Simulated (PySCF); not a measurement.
```xyz
29

Al    1.5262    0.0032    1.0742
C     1.3497    0.1688    3.0284
H     0.3005    0.2958    3.3439
H     1.9186    1.0276    3.4253
H     1.7383   -0.7251    3.5468
C     3.3062   -0.1635    0.2483
H     3.2478   -0.2989   -0.8447
H     3.8666   -1.0235    0.6554
H     3.9307    0.7279    0.4321
N     0.2137    1.1071    0.1366
C    -0.4535    2.3625    0.3471
C    -0.4075   -0.0003   -0.2832
N    -1.5281   -0.0028   -1.0680
C    -1.7570    1.0161   -2.0608
C    -2.5331   -1.0273   -0.9413
N     0.2020   -1.1054    0.1605
C     0.1778   -2.3630   -0.5348
H    -1.5464    2.2449    0.4474
H    -0.2699    3.0920   -0.4624
H    -0.0862    2.8215    1.2783
H    -0.8525    1.6226   -2.1862
H    -1.9875    0.5462   -3.0328
H    -2.5978    1.6842   -1.8009
H    -2.3471   -1.6201   -0.0381
H    -2.5633   -1.7080   -1.8111
H    -3.5294   -0.5624   -0.8416
H     1.1759   -2.8261   -0.4901
H    -0.5312   -3.0883   -0.0962
H    -0.0828   -2.2478   -1.6015
```

Geometry: PBE0-D3(BJ)/def2-SVP.

Level of theory: PBE0/pcSseg-1 Al:pcSseg-2, SCF density, gas phase, non-relativistic (PySCF).

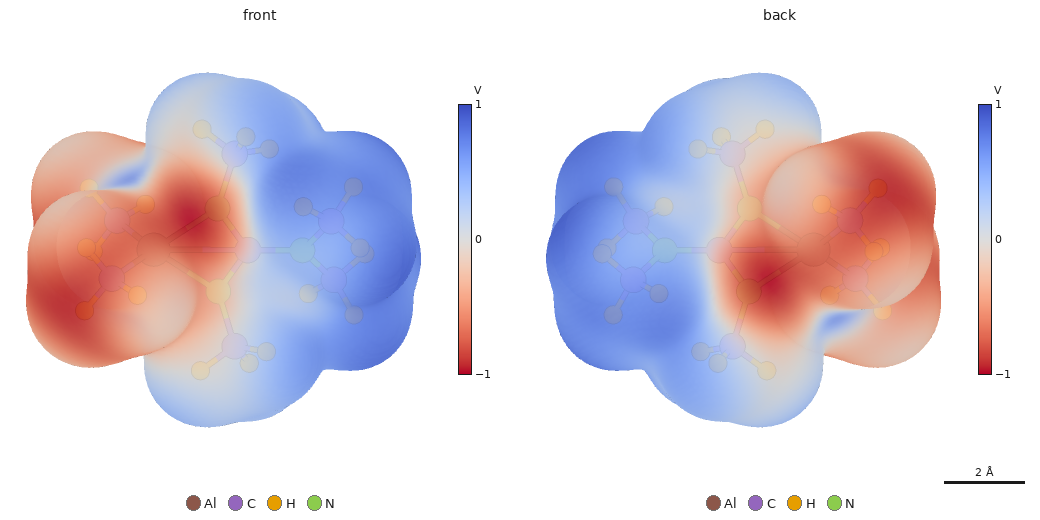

C$_{7}$H$_{18}$AlN$_{3}$ (AlMe2(guanMe)). The electrostatic potential painted on the density surface at 0.001 e/bohr³, seen from the front and from behind; the colour scale runs from red (negative) to blue (positive).

Where is the surface potential most negative and most positive?

Answer. The most negative region (about −0.9 V) lies over C2, C6, N10 and N16, the most positive (about +0.8 V) over H22 and H26.

What dipole moment does the calculation give?

Answer. Its dipole moment is 4.97 D.

The PBE0/pcSseg-1 Al:pcSseg-2 NMR shielding run behind this (29 atoms in its input) took 54 s of wall time on 2 threads of Intel Xeon 6975P-C, with a peak memory of 2.3 GiB. The host was shared, so the time is rough.
